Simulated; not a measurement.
# CeO2/CaF2: band offsets and transmission through a thin layer, part 4 of 6

Is the second crystal in CeO2/CaF2 a barrier for electrons, for holes, or both? The lead is CeO2 fluorite(111) and the layer set into it CaF2 fluorite(111), on a common net of side 3.861 Å (+0.0 % and -0.9 % against typed lattice constants near PBE's). Layer spacings come from each crystal relaxed along the normal on that net, and the joins take bond lengths estimated from both crystals. The first steps treat the bulk crystals alone.

PBE DFT, plane waves, PAW files (the session's first sound run).

So far, slowest decay in the lead, at its filling level (Å⁻¹): step 6 (T(E) of the stack, stack CeO2 18 / CaF2 3, barrier …) 0.472.

**8. Transmission through the layer, stack CeO2 18 / CaF2 9, barrier thickness 9.63 Å**

Level of this step: PBE DFT, plane waves, PAW files; ballistic transmission by layer matching, the first crystal as both leads.

System of this step: CeO2 (18) / CaF2 (9). The cell holds 27 atoms: 12 O, 6 Ce, 6 F and 3 Ca. Cell: a = 3.861 Å, b = 3.861 Å, c = 28.581 Å, α = 90.0°, β = 90.0°, γ = 120.0°. Regions: 0: CeO2, 18 atoms (12 O and 6 Ce); 1: CaF2, 9 atoms (6 F and 3 Ca). The structure's axis is c.

A thicker layer on the same net, with the same lead.

input.yaml reads:

```yaml
crystal:
  lattice:
    - [3.861, 0.0, 0.0]
    - [-1.9305, 3.343724084, 0.0]
    - [0.0, 0.0, 28.5808375472]
  atoms:
    - { symbol: O, position: [0.0, 0.0, 0.0] }
    - { symbol: Ce, position: [0.3333333333, 0.6666666667, 0.0276248453] }
    - { symbol: O, position: [0.6666666667, 0.3333333333, 0.0552496905] }
    - { symbol: O, position: [0.3333333333, 0.6666666667, 0.1104742929] }
    - { symbol: Ce, position: [0.6666666667, 0.3333333333, 0.1380991381] }
    - { symbol: O, position: [0.0, 0.0, 0.1657239834] }
    - { symbol: O, position: [0.6666666667, 0.3333333333, 0.2209485857] }
    - { symbol: Ce, position: [0.0, 0.0, 0.248573431] }
    - { symbol: O, position: [0.3333333333, 0.6666666667, 0.2761982763] }
    - { symbol: O, position: [0.0, 0.0, 0.3314228786] }
    - { symbol: Ce, position: [0.3333333333, 0.6666666667, 0.3590477239] }
    - { symbol: O, position: [0.6666666667, 0.3333333333, 0.3866725691] }
    - { symbol: O, position: [0.3333333333, 0.6666666667, 0.4418971715] }
    - { symbol: Ce, position: [0.6666666667, 0.3333333333, 0.4695220167] }
    - { symbol: O, position: [0.0, 0.0, 0.497146862] }
    - { symbol: O, position: [0.6666666667, 0.3333333333, 0.5523714643] }
    - { symbol: Ce, position: [0.0, 0.0, 0.5799963096] }
    - { symbol: O, position: [0.3333333333, 0.6666666667, 0.6076211549] }
    - { symbol: F, position: [0.0, 0.0, 0.6631078998] }
    - { symbol: Ca, position: [0.3333333333, 0.6666666667, 0.6914258298] }
    - { symbol: F, position: [0.6666666667, 0.3333333333, 0.7197437599] }
    - { symbol: F, position: [0.3333333333, 0.6666666667, 0.7754926474] }
    - { symbol: Ca, position: [0.6666666667, 0.3333333333, 0.8038105774] }
    - { symbol: F, position: [0.0, 0.0, 0.8321285075] }
    - { symbol: F, position: [0.6666666667, 0.3333333333, 0.887877395] }
    - { symbol: Ca, position: [0.0, 0.0, 0.916195325] }
    - { symbol: F, position: [0.3333333333, 0.6666666667, 0.9445132551] }
kpoints:
  mp_grid: { grid: [8, 8, 1] }
scf:
  occupations: { method: fixed }
  max_iter: 120
hamiltonian:
  xc: pbe
output:
  eigenvalues: true
  transmission:
    leads: [[7, 10]]
    kpoints: [[0.0, 0.0], [0.2656, 0.2708]]
    e_range: [-1.5, 3.9]
    de: 0.07
  write_potential: true
  write_density: true
  volumetric_format: npy
```

Run with:

```console
$ dft run input.yaml --threads 4 --pin off --max-ram 10240MiB --backend cpu --events-out ev --progress --plain --runs-dir out
```

Numbers of over 12 decimals in the logs are rounded to 6 here.

Output:

```text
[...]
Crystal: 27 atoms, lattice volume = 368.982 Å³
Basis set: ecut = 420 eV, 7283 PW (Γ)
Bands: 135, of which v1, the nominal top of the filled ones, is band 108 counted from 1 (107 counted from 0)
Symmetry: 12 space group operations
[...]
k-points: 10 of 64
[...]
k-point 9: bands = [... 104 lower, 8.6501, 8.7163, 8.7710, 8.7827, 10.8322, 10.8356, 10.8509, 10.8608, ... 23 higher]
--- Transmission ---
  basis      : 121 plane waves across, 46 finite elements along
  points     : 2, as listed
[...]
channels       : 0.000000e0 a spin
[...]
slowest decay  : 0.4715 /Å at (0.2656, 0.2708)
  junction   : crystal 0 to crystal 0, 8.85 to 34.28 Å
    transmission   : 0.000000e0 a spin
[...]
[key lines of the parts left out:]
SCF converged after 14 iterations
Free energy (F): -56613.963786 eV
Fermi energy:    8.866960 eV
```

Run time: 21 s. Hardware: 4 threads of Arm Neoverse V2, shared host; peak memory 1.4 GiB; 79 s of CPU time.

One spin. Table of transmission, mean over the listed wavevectors by energy, zero at the highest filled level on the SCF mesh:

```
energy (eV)  transmission, mean over the listed wavevectors
     -1.500                                          1.7e-4
     -1.150                                           0.384
     -1.010                                          1.8e-4
     -0.520                                          7.6e-8
     -0.030                                          3.9e-7
      0.530                                               0
      1.020                                               0
      1.510                                               0
      2.000                                          2.6e-5
      2.490                                          5.5e-7
      2.980                                          5.1e-8
      3.470                                               0
```

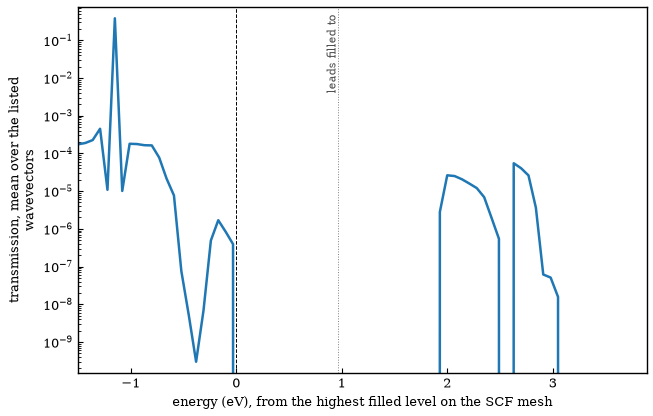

Transmission, mean over the listed wavevectors against energy.

At the listed wavevectors the lead's channels close after -0.03 eV and open again at +1.93 eV (grid energies). At +2.13 eV, 0.2 eV over the upper of these grid energies, the mean transmission is 2.1e-5, and at -0.23 eV it is 6.6e-7. In the worse lead the potential repeats within 4 meV, which the program lets pass.

**9. Transmission through the layer, stack CeO2 18 / CaF2 12, barrier thickness 12.84 Å**

System of this step: CeO2 (18) / CaF2 (12). The cell holds 30 atoms: 12 O, 6 Ce, 8 F and 4 Ca. Cell: a = 3.861 Å, b = 3.861 Å, c = 31.871 Å, α = 93.5°, β = 86.5°, γ = 120.0°. Regions: 0: CeO2, 18 atoms (12 O and 6 Ce); 1: CaF2, 12 atoms (8 F and 4 Ca). The structure's axis is c.

A thicker layer on the same net, with the same lead.

input.yaml reads:

```yaml
crystal:
  lattice:
    - [3.861, 0.0, 0.0]
    - [-1.9305, 3.343724084, 0.0]
    - [1.9305, -1.1145746947, 31.7928877612]
  atoms:
    - { symbol: O, position: [0.0, 0.0, 0.0] }
    - { symbol: Ce, position: [0.3250553686, 0.6749446314, 0.0248338943] }
    - { symbol: O, position: [0.6501107371, 0.3498892629, 0.0496677887] }
    - { symbol: O, position: [0.3002289921, 0.6997710079, 0.0993130238] }
    - { symbol: Ce, position: [0.6252843606, 0.3747156394, 0.1241469181] }
    - { symbol: O, position: [-0.0496602708, 0.0496602708, 0.1489808124] }
    - { symbol: O, position: [0.6004579842, 0.3995420158, 0.1986260475] }
    - { symbol: Ce, position: [-0.0744866473, 0.0744866473, 0.2234599418] }
    - { symbol: O, position: [0.2505687213, 0.7494312787, 0.2482938362] }
    - { symbol: O, position: [-0.0993130238, 0.0993130238, 0.2979390713] }
    - { symbol: Ce, position: [0.2257423448, 0.7742576552, 0.3227729656] }
    - { symbol: O, position: [0.5507977134, 0.4492022866, 0.3476068599] }
    - { symbol: O, position: [0.2009159683, 0.7990840317, 0.397252095] }
    - { symbol: Ce, position: [0.5259713369, 0.4740286631, 0.4220859894] }
    - { symbol: O, position: [-0.1489732946, 0.1489732946, 0.4469198837] }
    - { symbol: O, position: [0.5011449604, 0.4988550396, 0.4965651188] }
    - { symbol: Ce, position: [-0.173799671, 0.173799671, 0.5213990131] }
    - { symbol: O, position: [0.1512556975, 0.8487443025, 0.5462329074] }
    - { symbol: F, position: [-0.1987046002, 0.1987046002, 0.5961138007] }
    - { symbol: Ca, position: [0.1261430809, 0.8738569191, 0.6215707572] }
    - { symbol: F, position: [0.4509907621, 0.5490092379, 0.6470277136] }
    - { symbol: F, position: [0.1009519116, 0.8990480884, 0.6971442651] }
    - { symbol: Ca, position: [0.4257995928, 0.5742004072, 0.7226012215] }
    - { symbol: F, position: [-0.249352726, 0.249352726, 0.748058178] }
    - { symbol: F, position: [0.4006084235, 0.5993915765, 0.7981747295] }
    - { symbol: Ca, position: [-0.2745438953, 0.2745438953, 0.8236316859] }
    - { symbol: F, position: [0.0503037859, 0.9496962141, 0.8490886424] }
    - { symbol: F, position: [-0.2997350646, 0.2997350646, 0.8992051938] }
    - { symbol: Ca, position: [0.0251126166, 0.9748873834, 0.9246621503] }
    - { symbol: F, position: [0.3499602978, 0.6500397022, 0.9501191067] }
kpoints:
  mp_grid: { grid: [8, 8, 1] }
scf:
  occupations: { method: fixed }
  max_iter: 120
hamiltonian:
  xc: pbe
output:
  eigenvalues: true
  dos: { projected: true, e_range: [-5, 7], de: 0.05 }
  transmission:
    leads: [[7, 10]]
    kpoints: [[0.0, 0.0], [0.2656, 0.2708]]
    e_range: [-1.5, 3.9]
    de: 0.07
  write_potential: true
  write_density: true
  volumetric_format: npy
checkpoint:
  write: b12.run
  compress: false
  write_wavefunctions: false
```

Output:

```text
[...]
Ce: projections on atomic orbitals take those of the free atom [Kr 4d10] 4f1 5s2 5p6 5d1 6s2, of charge +0.00 (hamiltonian.pseudopotentials.projection_atoms); the dataset's partial waves leave at most 1.4e-5 of an orbital's norm unspanned inside its sphere
[...]
Crystal: 30 atoms, lattice volume = 410.450 Å³
Basis set: ecut = 420 eV, 8069 PW (Γ)
[...]
k-point 20: bands = [... 116 lower, 8.0907, 8.1237, 8.2170, 8.2317, 10.4349, 10.4552, 10.4742, 10.4897, ... 26 higher]
--- Transmission ---
  basis      : 121 plane waves across, 51 finite elements along
  points     : 2, as listed
[...]
channels       : 0.000000e0 a spin
[...]
slowest decay  : 0.4714 /Å at (0.2656, 0.2708)
  junction   : crystal 0 to crystal 0, 8.85 to 37.49 Å
    transmission   : 0.000000e0 a spin
[...]
[key lines of the parts left out:]
SCF converged after 14 iterations
Free energy (F): -60053.771837 eV
Fermi energy:    8.501465 eV
```

It took 48 s on 4 threads; peak memory 2.1 GiB.

At the listed wavevectors the lead's channels close after -0.03 eV and open again at +1.93 eV (grid energies). At +2.13 eV, 0.2 eV over the upper of these grid energies, the mean transmission is 6.1e-7, and at -0.23 eV it is 1.6e-8. In the worse lead the potential repeats within 3.9 meV, which the program lets pass.

**10. Side by side**

Times are for 4 threads of Arm Neoverse V2, shared host. Results by setting:

```
no.  barrier thickness (Å)  potential step in the lower lead (meV)  time  memory (GiB)
  1                    3.2                                     4.1  21 s           1.2
  2                   6.42                                     3.9  29 s           1.5
  3                   9.63                                       4  21 s           1.4
  4                  12.84                                     3.9  48 s           2.1
```

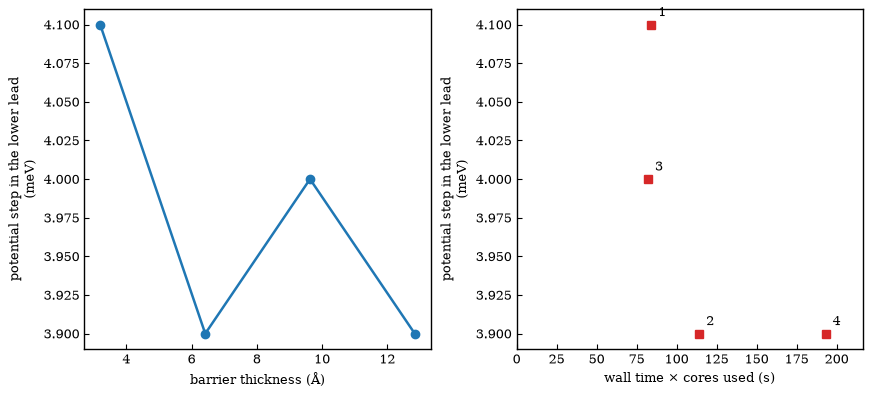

The series as plots; the last panel sets the first result against cost, with the runs numbered as in the table.

The runs together. Table of transmission, mean over the listed wavevectors by energy, zero at the highest filled level on the SCF mesh:

```
energy (eV)      3.2     6.42    9.63    12.84
     -1.500    0.103  0.00263  1.7e-4   1.1e-5
     -1.360    0.890  0.00352  2.3e-4   1.1e-5
     -1.150   0.0432    0.315   0.384   0.0181
     -1.010    0.198  0.00458  1.8e-4   7.1e-6
     -0.940    0.964  0.00472  1.8e-4   5.8e-6
     -0.520   6.9e-4   4.1e-8  7.6e-8  4.5e-10
     -0.240    0.250   6.8e-6  4.9e-7   1.5e-8
     -0.030   0.0556   1.2e-7  3.9e-7   5.0e-9
      0.530        0        0       0        0
      1.020        0        0       0        0
      1.510        0        0       0        0
      2.000  0.00792   6.4e-4  2.6e-5   6.7e-7
      2.490   6.3e-4   1.2e-5  5.5e-7   1.8e-8
      2.700    0.117   7.2e-4  4.0e-5   1.7e-6
      2.980   8.0e-4   7.3e-7  5.1e-8  9.7e-10
      3.470        0        0       0        0
```

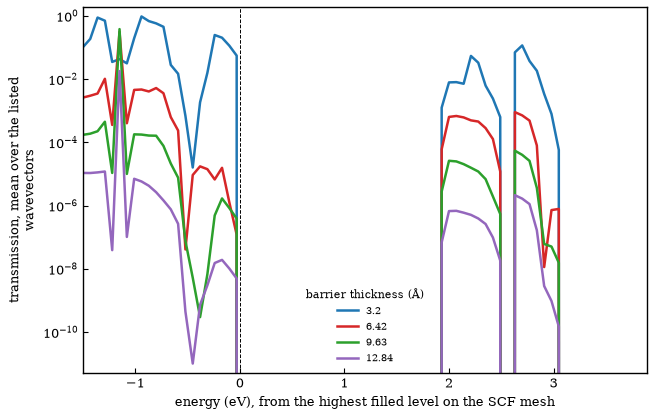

Transmission, mean over the listed wavevectors, plotted against energy.

**11. Aligning the bands**

This step: Band offsets by the line-up of averaged potentials, PBE DFT, plane waves, PAW files.

The middles of both crystals in the thickest stack are taken as bulk-like. The averaged potential there ties each bulk run's band edges to one scale.

align.yaml reads:

```yaml
offset:
  left: { bulk: { run: CeO2.run }, window: [5.529, 11.844], period: 3.1574 }
  right: { bulk: { run: CaF2.run }, window: [22.429, 26.71], period: 3.2121 }
  interface: { run: b12.run, axis: 3 }
```

Run with:

```console
$ dft align-bands align.yaml -- --threads 4 --pin off
```

Output:

```text
valence offset -2.129 eV, conduction offset +3.176 eV (right less left)
  left: levels by pbe on the potential of pbe; from 5.53 to 11.84 Å its average varies by 0.0004 eV and climbs by +0.0000; the bulk's density to 0.00 %
  right: levels by pbe on the potential of pbe; from 22.43 to 26.71 Å its average varies by 0.0053 eV and climbs by +0.0001; the bulk's density to 0.00 %
  line-up +2.8218 eV
```

Wall time 0.09 s (4 threads).

Numbers from this step:

| Property | Result |
| --- | --- |
| valence-band offset | -2.129 eV |
| conduction-band offset | 3.176 eV |
| line-up of the mean potentials | 2.822 eV |
| climb of the potential across the left window | 3.47e-6 eV |
| climb of the potential across the right window | 1.19e-4 eV |

The valence offset is -2.13 eV. Inside the windows the averaged potential varies by 0.0053 eV at most, within the program's limit of 0.03 eV. By hand: the valence edge lies +4.973 eV from the mean potential in the first crystal and +0.023 eV in the second, and the means differ by +2.822 eV across the join, so the offset is (+0.023) − (+4.973) + (+2.822) = -2.129 eV.

**12. The alignment as a diagram**

This step: Band alignment, PBE DFT, plane waves, PAW files.

No new run: the edges on one scale.

The band alignment (eV, zero at the valence edge of the left side):

```
            conduction bottom  valence top
CeO2 (PBE)               1.89         0.00
CaF2 (PBE)               5.07        -2.13
```

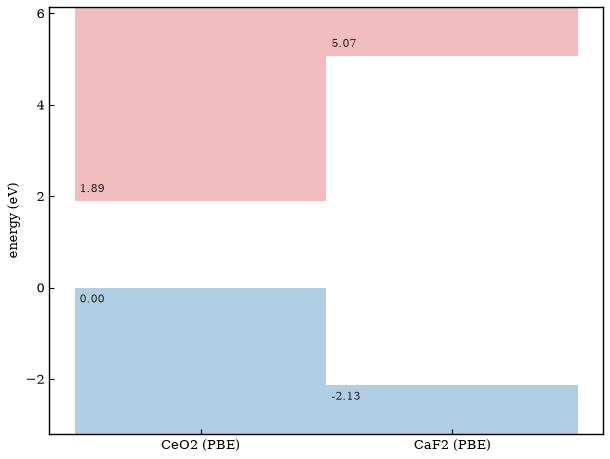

Band alignment. Shaded: valence and conduction bands.

(Continued in part 5 of 6.)

[Logs are printed without paths, hosts, clocks, repeated set-up lines and the standing remarks that a program may print on its own settings, such as how far it seeks lower states.]

[Hosts, paths, dates, database ids (printed as entryN), source tags and the programs' standing remarks are cut or masked in the printed files.]
